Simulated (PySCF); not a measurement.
# C5H6F2: core binding energies at several levels of theory, part 2 of 4

PySCF 2.14.0. Atoms count from 0. Earlier steps stand in the parts before.

### Step 4. Core-electron binding energies: PBE0, X2C

The job: settings as JSON, then the geometry in Å.

```
{"job": {"kind": "xps", "xc": "PBE0"}, "charge": 0, "multiplicity": 1}
C     -2.018074    -0.124427    -0.026111
C     -0.669458     0.454922    -0.137948
C      0.220740     1.295837    -0.581571
F      0.488063     2.321694    -1.351458
C      0.749368     0.330012     0.356371
C      1.663748    -0.828382     0.061401
F      0.991503     0.759800     1.653702
H     -2.354626    -0.098835     1.021749
H     -2.744228     0.424866    -0.641019
H     -2.016065    -1.179498    -0.342776
H      1.454283    -1.661374     0.749666
H      1.533297    -1.179574    -0.971062
H      2.713656    -0.533049     0.205422
```

With the program's defaults for keys left out, this is: delta-SCF UKS PBE0, pcX-2 on the ionised atom, pcseg-1 elsewhere, spin-free X2C.

Log:

```text
ground state, core basis on atom 0 (C), 159 functions
  cycle   1  E = -393.43019530  |g| = 5.75e-01
  cycle   2  E = -393.38016801  |g| = 8.02e-01
  cycle   3  E = -393.49195551  |g| = 8.76e-02
  cycle   4  E = -393.49342892  |g| = 3.37e-02
  cycle   5  E = -393.49366335  |g| = 1.33e-02
  cycle   6  E = -393.49369859  |g| = 4.39e-03
  cycle   7  E = -393.49370297  |g| = 5.89e-04
  cycle   8  E = -393.49370300  |g| = 1.32e-04
  E(ground) = -393.49370224 Eh
hole in C 1s of atom 0
  cycle   1  E = -382.24771422  |g| = 1.51e+00
  cycle   2  E = -381.75910380  |g| = 1.67e+00
  cycle   3  E = -382.70310416  |g| = 4.40e-01
  cycle   4  E = -382.75181247  |g| = 3.05e-01
  cycle   5  E = -382.79479213  |g| = 3.37e-02
  cycle   6  E = -382.79519181  |g| = 1.74e-02
  cycle   7  E = -382.79531679  |g| = 4.89e-03
  cycle   8  E = -382.79532714  |g| = 1.52e-03
  cycle   9  E = -382.79532950  |g| = 7.34e-04
  cycle  10  E = -382.79532949  |g| = 4.09e-04
  E(ion) = -382.79532359 Eh   <S^2> = 0.7625   hole on atom = 1.000   binding energy = 291.118 eV
ground state, core basis on atom 1 (C), 159 functions
  cycle   1  E = -393.49930841  |g| = 6.04e-02
  cycle   2  E = -393.49926423  |g| = 2.43e-02
  cycle   3  E = -393.49923549  |g| = 2.71e-02
  cycle   4  E = -393.49939083  |g| = 4.52e-03
  cycle   5  E = -393.49939393  |g| = 6.10e-04
  cycle   6  E = -393.49939405  |g| = 1.26e-04
  E(ground) = -393.49948180 Eh
hole in C 1s of atom 1
  cycle   1  E = -382.24468014  |g| = 1.53e+00
  cycle   2  E = -381.37818088  |g| = 1.98e+00
  cycle   3  E = -382.71188540  |g| = 5.01e-01
  cycle   4  E = -382.79107947  |g| = 2.39e-01
  cycle   5  E = -382.81066697  |g| = 5.78e-02
  cycle   6  E = -382.81186697  |g| = 1.75e-02
  cycle   7  E = -382.81203169  |g| = 5.85e-03
  cycle   8  E = -382.81207044  |g| = 3.29e-03
  cycle   9  E = -382.81209501  |g| = 1.52e-03
  cycle  10  E = -382.81210219  |g| = 9.65e-04
  cycle  11  E = -382.81210261  |g| = 2.95e-04
  E(ion) = -382.81209559 Eh   <S^2> = 0.7812   hole on atom = 1.000   binding energy = 290.819 eV
ground state, core basis on atom 2 (C), 159 functions
  cycle   1  E = -393.50276196  |g| = 6.59e-02
  cycle   2  E = -393.50231338  |g| = 5.44e-02
  cycle   3  E = -393.50274959  |g| = 3.22e-02
  cycle   4  E = -393.50299100  |g| = 5.92e-03
  cycle   5  E = -393.50299640  |g| = 3.08e-04
  E(ground) = -393.50297188 Eh
hole in C 1s of atom 2
  cycle   1  E = -382.18570785  |g| = 1.53e+00
  cycle   2  E = -381.19474721  |g| = 2.07e+00
  cycle   3  E = -382.65987321  |g| = 4.55e-01
  cycle   4  E = -382.72043107  |g| = 2.68e-01
  cycle   5  E = -382.74820210  |g| = 8.29e-02
  cycle   6  E = -382.75053157  |g| = 2.23e-02
  cycle   7  E = -382.75074336  |g| = 6.92e-03
  cycle   8  E = -382.75078375  |g| = 4.02e-03
  cycle   9  E = -382.75081247  |g| = 1.75e-03
  cycle  10  E = -382.75082205  |g| = 9.61e-04
  cycle  11  E = -382.75082314  |g| = 4.18e-04
  E(ion) = -382.75072607 Eh   <S^2> = 0.7818   hole on atom = 1.000   binding energy = 292.584 eV
ground state, core basis on atom 3 (F), 159 functions
  cycle   1  E = -393.54655908  |g| = 1.12e-01
  cycle   2  E = -393.54627729  |g| = 5.97e-02
  cycle   3  E = -393.54641184  |g| = 5.19e-02
  cycle   4  E = -393.54680137  |g| = 4.47e-03
  cycle   5  E = -393.54680490  |g| = 9.15e-04
  cycle   6  E = -393.54680481  |g| = 2.34e-04
  E(ground) = -393.54679335 Eh
hole in F 1s of atom 3
  cycle   1  E = -367.17774435  |g| = 2.60e+00
  cycle   2  E = -366.65012140  |g| = 2.35e+00
  cycle   3  E = -367.70867250  |g| = 8.76e-01
  cycle   4  E = -367.97644789  |g| = 4.95e-01
  cycle   5  E = -368.09033387  |g| = 4.91e-02
  cycle   6  E = -368.09083378  |g| = 3.55e-02
  cycle   7  E = -368.09138613  |g| = 3.88e-03
  cycle   8  E = -368.09139233  |g| = 2.31e-03
  cycle   9  E = -368.09139452  |g| = 6.12e-04
  cycle  10  E = -368.09139493  |g| = 3.10e-04
  E(ion) = -368.09133741 Eh   <S^2> = 0.7566   hole on atom = 1.000   binding energy = 692.678 eV
ground state, core basis on atom 4 (C), 159 functions
  cycle   1  E = -393.50140859  |g| = 9.59e-02
  cycle   2  E = -393.50005091  |g| = 1.18e-01
  cycle   3  E = -393.50231272  |g| = 1.88e-02
  cycle   4  E = -393.50235440  |g| = 1.04e-02
  cycle   5  E = -393.50238035  |g| = 7.14e-04
  cycle   6  E = -393.50238107  |g| = 2.25e-04
  E(ground) = -393.50231902 Eh
hole in C 1s of atom 4
  cycle   1  E = -382.18049334  |g| = 1.52e+00
  cycle   2  E = -381.18047129  |g| = 2.11e+00
  cycle   3  E = -382.67896033  |g| = 3.82e-01
  cycle   4  E = -382.72657319  |g| = 1.76e-01
  cycle   5  E = -382.73650322  |g| = 5.61e-02
  cycle   6  E = -382.73750301  |g| = 1.40e-02
  cycle   7  E = -382.73759529  |g| = 3.85e-03
  cycle   8  E = -382.73760393  |g| = 2.79e-03
  cycle   9  E = -382.73761062  |g| = 9.30e-04
  cycle  10  E = -382.73761112  |g| = 4.11e-04
  E(ion) = -382.73752378 Eh   <S^2> = 0.7668   hole on atom = 1.000   binding energy = 292.925 eV
ground state, core basis on atom 5 (C), 159 functions
  cycle   1  E = -393.49398725  |g| = 6.13e-02
  cycle   2  E = -393.49392413  |g| = 3.03e-02
  cycle   3  E = -393.49399341  |g| = 2.44e-02
  cycle   4  E = -393.49410178  |g| = 3.38e-03
  cycle   5  E = -393.49410440  |g| = 2.91e-04
  E(ground) = -393.49415124 Eh
hole in C 1s of atom 5
  cycle   1  E = -382.27165370  |g| = 1.51e+00
  cycle   2  E = -381.92221603  |g| = 1.59e+00
  cycle   3  E = -382.78364039  |g| = 2.90e-01
  cycle   4  E = -382.80956442  |g| = 1.48e-01
  cycle   5  E = -382.81765936  |g| = 2.44e-02
  cycle   6  E = -382.81786178  |g| = 9.80e-03
  cycle   7  E = -382.81790672  |g| = 2.91e-03
  cycle   8  E = -382.81791171  |g| = 1.39e-03
  cycle   9  E = -382.81791266  |g| = 6.68e-04
  cycle  10  E = -382.81791413  |g| = 3.84e-04
  E(ion) = -382.81803695 Eh   <S^2> = 0.7626   hole on atom = 1.000   binding energy = 290.512 eV
ground state, core basis on atom 6 (F), 159 functions
  cycle   1  E = -393.54633736  |g| = 1.08e-01
  cycle   2  E = -393.54626395  |g| = 3.53e-02
  cycle   3  E = -393.54620743  |g| = 4.12e-02
  cycle   4  E = -393.54645039  |g| = 2.20e-03
  cycle   5  E = -393.54645183  |g| = 5.07e-04
  cycle   6  E = -393.54645187  |g| = 1.12e-04
  E(ground) = -393.54642434 Eh
hole in F 1s of atom 6
  cycle   1  E = -367.24706733  |g| = 2.60e+00
  cycle   2  E = -367.15435035  |g| = 2.14e+00
  cycle   3  E = -368.07185861  |g| = 4.61e-01
  cycle   4  E = -368.11553896  |g| = 3.13e-01
  cycle   5  E = -368.16008486  |g| = 2.76e-02
  cycle   6  E = -368.16031340  |g| = 1.57e-02
  cycle   7  E = -368.16041861  |g| = 3.64e-03
  cycle   8  E = -368.16042314  |g| = 9.11e-04
  cycle   9  E = -368.16042306  |g| = 2.54e-04
  E(ion) = -368.16031173 Eh   <S^2> = 0.7559   hole on atom = 1.000   binding energy = 690.791 eV
```

Run time: 59 s. Hardware: 1 thread of Arm Neoverse V1, shared host; peak memory 0.7 GiB.

The holes in one table. −ε is the ground-state orbital energy:

| hole | stands for | environment | ΔSCF (eV) | −ε (eV) | ⟨S²⟩ |
| --- | --- | --- | --- | --- | --- |
| C1s on C0 | C0 | allylic methyl carbon | 291.12 | 279.0 | 0.763 |
| C1s on C1 | C1 | fully substituted alkene carbon | 290.82 | 279.3 | 0.781 |
| C1s on C2 | C2 | fully substituted alkene carbon bonded to F | 292.58 | 281.0 | 0.782 |
| F1s on F3 | F3 | vinylic fluorine | 692.68 | 675.8 | 0.757 |
| C1s on C4 | C4 | three-membered-ring carbon bearing a halogen | 292.92 | 281.1 | 0.767 |
| C1s on C5 | C5 | methyl carbon | 290.51 | 278.4 | 0.763 |
| F1s on F6 | F6 | fluorine on an sp3 carbon | 690.79 | 673.9 | 0.756 |

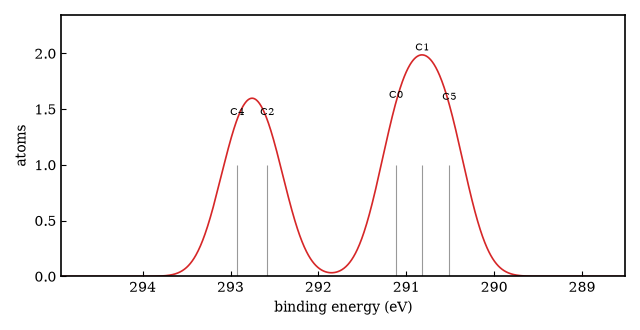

The C1s photoelectron lines, weighted by the number of atoms. Lines are broadened to a width of 0.60 eV (Gaussian).

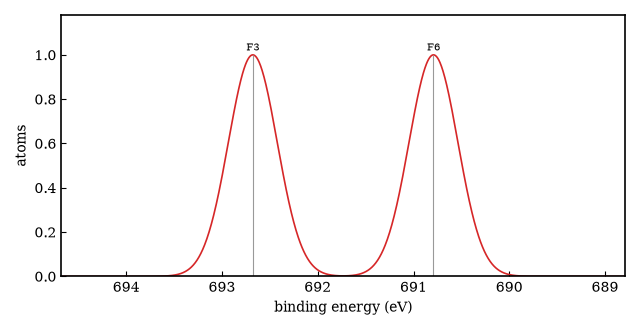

The F1s photoelectron lines, weighted by the number of atoms. Lines are broadened to a width of 0.60 eV (Gaussian).

### Step 5. X-ray photoelectron lines: PBE, X2C

The job, as its differences from that of step 4:

```diff
@@ -1,2 +1,2 @@
-{"job": {"kind": "xps", "xc": "PBE0"}, "charge": 0, "multiplicity": 1}
+{"job": {"kind": "xps", "xc": "PBE"}, "charge": 0, "multiplicity": 1}
 C     -2.018074    -0.124427    -0.026111
```

Method: delta-SCF UKS PBE, pcX-2 on the ionised atom, pcseg-1 elsewhere, spin-free X2C.

Log:

```text
ground state, core basis on atom 0 (C), 159 functions
  cycle   1  E = -393.39470590  |g| = 6.48e-01
  cycle   2  E = -393.23439604  |g| = 1.11e+00
  cycle   3  E = -393.47036029  |g| = 2.29e-01
  cycle   4  E = -393.48204947  |g| = 7.83e-02
  cycle   5  E = -393.48321859  |g| = 3.34e-02
  cycle   6  E = -393.48345803  |g| = 6.34e-03
  cycle   7  E = -393.48346452  |g| = 1.94e-03
  cycle   8  E = -393.48346595  |g| = 2.86e-04
  E(ground) = -393.48344399 Eh
hole in C 1s of atom 0
  cycle   1  E = -382.25171200  |g| = 1.52e+00
  cycle   2  E = -380.73850366  |g| = 2.30e+00
  cycle   3  E = -382.49515994  |g| = 7.72e-01
  cycle   4  E = -382.64010284  |g| = 5.82e-01
  cycle   5  E = -382.79704714  |g| = 1.02e-01
  cycle   6  E = -382.79969475  |g| = 6.89e-02
  cycle   7  E = -382.80142673  |g| = 1.60e-02
  cycle   8  E = -382.80152525  |g| = 4.20e-03
  cycle   9  E = -382.80153167  |g| = 1.79e-03
  cycle  10  E = -382.80153239  |g| = 3.59e-04
  E(ion) = -382.80150109 Eh   <S^2> = 0.7602   hole on atom = 1.000   binding energy = 290.670 eV
ground state, core basis on atom 1 (C), 159 functions
  cycle   1  E = -393.48787402  |g| = 7.49e-02
  cycle   2  E = -393.48753666  |g| = 4.39e-02
  cycle   3  E = -393.48702900  |g| = 6.42e-02
  cycle   4  E = -393.48794929  |g| = 1.18e-02
  cycle   5  E = -393.48798327  |g| = 2.20e-03
  cycle   6  E = -393.48798302  |g| = 3.62e-04
  E(ground) = -393.48808512 Eh
hole in C 1s of atom 1
  cycle   1  E = -382.25122023  |g| = 1.54e+00
  cycle   2  E = -380.40940038  |g| = 2.54e+00
  cycle   3  E = -382.61895633  |g| = 7.21e-01
  cycle   4  E = -382.74022820  |g| = 4.76e-01
  cycle   5  E = -382.81152382  |g| = 1.39e-01
  cycle   6  E = -382.81855923  |g| = 4.57e-02
  cycle   7  E = -382.81944186  |g| = 1.31e-02
  cycle   8  E = -382.81951788  |g| = 5.09e-03
  cycle   9  E = -382.81952904  |g| = 1.57e-03
  cycle  10  E = -382.81953106  |g| = 8.57e-04
  cycle  11  E = -382.81953051  |g| = 4.18e-04
  E(ion) = -382.81950778 Eh   <S^2> = 0.7706   hole on atom = 1.000   binding energy = 290.307 eV
ground state, core basis on atom 2 (C), 159 functions
  cycle   1  E = -393.49126797  |g| = 8.08e-02
  cycle   2  E = -393.48971805  |g| = 8.85e-02
  cycle   3  E = -393.49062149  |g| = 6.15e-02
  cycle   4  E = -393.49148972  |g| = 2.07e-02
  cycle   5  E = -393.49156604  |g| = 9.50e-04
  cycle   6  E = -393.49156550  |g| = 4.59e-04
  E(ground) = -393.49151157 Eh
hole in C 1s of atom 2
  cycle   1  E = -382.19514649  |g| = 1.54e+00
  cycle   2  E = -379.09135283  |g| = 3.04e+00
  cycle   3  E = -382.38000707  |g| = 9.62e-01
  cycle   4  E = -382.59255266  |g| = 6.71e-01
  cycle   5  E = -382.73999512  |g| = 2.31e-01
  cycle   6  E = -382.75540220  |g| = 1.13e-01
  cycle   7  E = -382.76006108  |g| = 3.52e-02
  cycle   8  E = -382.76061141  |g| = 7.32e-03
  cycle   9  E = -382.76063923  |g| = 1.66e-03
  cycle  10  E = -382.76064055  |g| = 8.66e-04
  cycle  11  E = -382.76064043  |g| = 3.70e-04
  E(ion) = -382.76049742 Eh   <S^2> = 0.7707   hole on atom = 1.000   binding energy = 292.006 eV
ground state, core basis on atom 3 (F), 159 functions
  cycle   1  E = -393.53508392  |g| = 1.41e-01
  cycle   2  E = -393.53366471  |g| = 1.09e-01
  cycle   3  E = -393.53377444  |g| = 1.03e-01
  cycle   4  E = -393.53534215  |g| = 2.23e-02
  cycle   5  E = -393.53546528  |g| = 1.59e-03
  cycle   6  E = -393.53546727  |g| = 9.02e-04
  cycle   7  E = -393.53546579  |g| = 1.24e-04
  E(ground) = -393.53541893 Eh
hole in F 1s of atom 3
  cycle   1  E = -367.17413219  |g| = 2.62e+00
  cycle   2  E = -365.63296091  |g| = 2.87e+00
  cycle   3  E = -367.17590329  |g| = 1.28e+00
  cycle   4  E = -367.84005787  |g| = 7.31e-01
  cycle   5  E = -368.08615381  |g| = 1.25e-01
  cycle   6  E = -368.08537047  |g| = 1.28e-01
  cycle   7  E = -368.09245987  |g| = 2.04e-02
  cycle   8  E = -368.09257410  |g| = 9.96e-03
  cycle   9  E = -368.09262000  |g| = 1.25e-03
  cycle  10  E = -368.09262070  |g| = 5.16e-04
  cycle  11  E = -368.09262028  |g| = 1.51e-04
  E(ion) = -368.09251544 Eh   <S^2> = 0.7554   hole on atom = 1.000   binding energy = 692.337 eV
ground state, core basis on atom 4 (C), 159 functions
  cycle   1  E = -393.49004214  |g| = 1.04e-01
  cycle   2  E = -393.48659322  |g| = 1.58e-01
  cycle   3  E = -393.49066012  |g| = 3.89e-02
  cycle   4  E = -393.49074033  |g| = 3.06e-02
  cycle   5  E = -393.49097293  |g| = 1.61e-03
  cycle   6  E = -393.49097521  |g| = 6.58e-04
  cycle   7  E = -393.49097447  |g| = 1.58e-04
  E(ground) = -393.49087710 Eh
hole in C 1s of atom 4
  cycle   1  E = -382.18902533  |g| = 1.53e+00
  cycle   2  E = -379.47345554  |g| = 2.94e+00
  cycle   3  E = -382.55848692  |g| = 6.79e-01
  cycle   4  E = -382.62471214  |g| = 5.91e-01
  cycle   5  E = -382.74108700  |g| = 1.35e-01
  cycle   6  E = -382.74697644  |g| = 5.13e-02
  cycle   7  E = -382.74795068  |g| = 2.11e-02
  cycle   8  E = -382.74813502  |g| = 7.79e-03
  cycle   9  E = -382.74816110  |g| = 3.07e-03
  cycle  10  E = -382.74816519  |g| = 6.15e-04
  cycle  11  E = -382.74816462  |g| = 2.89e-04
  E(ion) = -382.74803638 Eh   <S^2> = 0.7632   hole on atom = 1.000   binding energy = 292.328 eV
ground state, core basis on atom 5 (C), 159 functions
  cycle   1  E = -393.48370242  |g| = 7.70e-02
  cycle   2  E = -393.48330373  |g| = 5.58e-02
  cycle   3  E = -393.48348768  |g| = 4.70e-02
  cycle   4  E = -393.48386518  |g| = 7.76e-03
  cycle   5  E = -393.48387600  |g| = 1.01e-03
  cycle   6  E = -393.48387574  |g| = 6.26e-04
  cycle   7  E = -393.48387739  |g| = 9.37e-05
  E(ground) = -393.48390334 Eh
hole in C 1s of atom 5
  cycle   1  E = -382.27554464  |g| = 1.52e+00
  cycle   2  E = -381.25453083  |g| = 2.07e+00
  cycle   3  E = -382.73927003  |g| = 4.46e-01
  cycle   4  E = -382.77918140  |g| = 3.39e-01
  cycle   5  E = -382.82214832  |g| = 6.00e-02
  cycle   6  E = -382.82304205  |g| = 3.73e-02
  cycle   7  E = -382.82360971  |g| = 8.68e-03
  cycle   8  E = -382.82363822  |g| = 3.63e-03
  cycle   9  E = -382.82364503  |g| = 1.45e-03
  cycle  10  E = -382.82364609  |g| = 2.17e-04
  E(ion) = -382.82377638 Eh   <S^2> = 0.7603   hole on atom = 1.000   binding energy = 290.077 eV
ground state, core basis on atom 6 (F), 159 functions
  cycle   1  E = -393.53556549  |g| = 1.35e-01
  cycle   2  E = -393.53525985  |g| = 5.36e-02
  cycle   3  E = -393.53468534  |g| = 8.23e-02
  cycle   4  E = -393.53569007  |g| = 3.21e-03
  cycle   5  E = -393.53569095  |g| = 1.25e-03
  cycle   6  E = -393.53569238  |g| = 2.76e-04
  E(ground) = -393.53562969 Eh
hole in F 1s of atom 6
  cycle   1  E = -367.24301788  |g| = 2.62e+00
  cycle   2  E = -366.47351061  |g| = 2.61e+00
  cycle   3  E = -367.84617956  |g| = 8.11e-01
  cycle   4  E = -368.00032328  |g| = 6.01e-01
  cycle   5  E = -368.15743236  |g| = 7.72e-02
  cycle   6  E = -368.15723938  |g| = 8.02e-02
  cycle   7  E = -368.15957997  |g| = 1.49e-02
  cycle   8  E = -368.15967673  |g| = 4.79e-03
  cycle   9  E = -368.15968781  |g| = 1.77e-03
  cycle  10  E = -368.15968825  |g| = 3.22e-04
  E(ion) = -368.15952262 Eh   <S^2> = 0.7547   hole on atom = 1.000   binding energy = 690.519 eV
```

It took 30 s on 1 thread of Arm Neoverse V1, shared host; peak memory 0.66 GiB.

Binding energies by hole, beside the orbital energy of the ground state; the difference holds orbital relaxation and, for a density functional, its self-interaction error:

| hole | stands for | environment | ΔSCF (eV) | −ε (eV) | ⟨S²⟩ |
| --- | --- | --- | --- | --- | --- |
| C1s on C0 | C0 | allylic methyl carbon | 290.67 | 269.7 | 0.760 |
| C1s on C1 | C1 | fully substituted alkene carbon | 290.31 | 269.9 | 0.771 |
| C1s on C2 | C2 | fully substituted alkene carbon bonded to F | 292.01 | 271.5 | 0.771 |
| F1s on F3 | F3 | vinylic fluorine | 692.34 | 661.7 | 0.755 |
| C1s on C4 | C4 | three-membered-ring carbon bearing a halogen | 292.33 | 271.7 | 0.763 |
| C1s on C5 | C5 | methyl carbon | 290.08 | 269.1 | 0.760 |
| F1s on F6 | F6 | fluorine on an sp3 carbon | 690.52 | 659.8 | 0.755 |

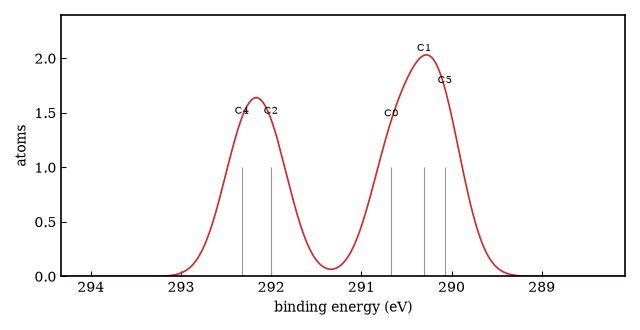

The C1s photoelectron lines, weighted by the number of atoms. Lines are broadened to a width of 0.60 eV (Gaussian).

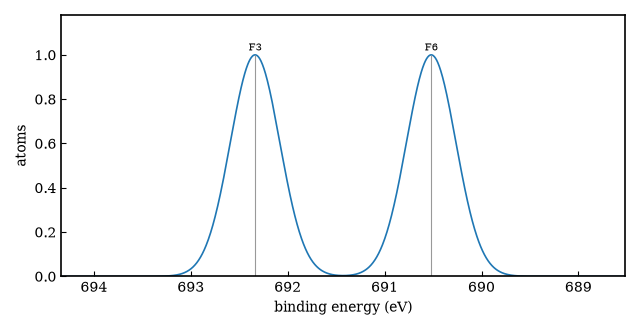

The F1s photoelectron lines, weighted by the number of atoms. Lines are broadened to a width of 0.60 eV (Gaussian).

(Continued in part 3 of 4.)
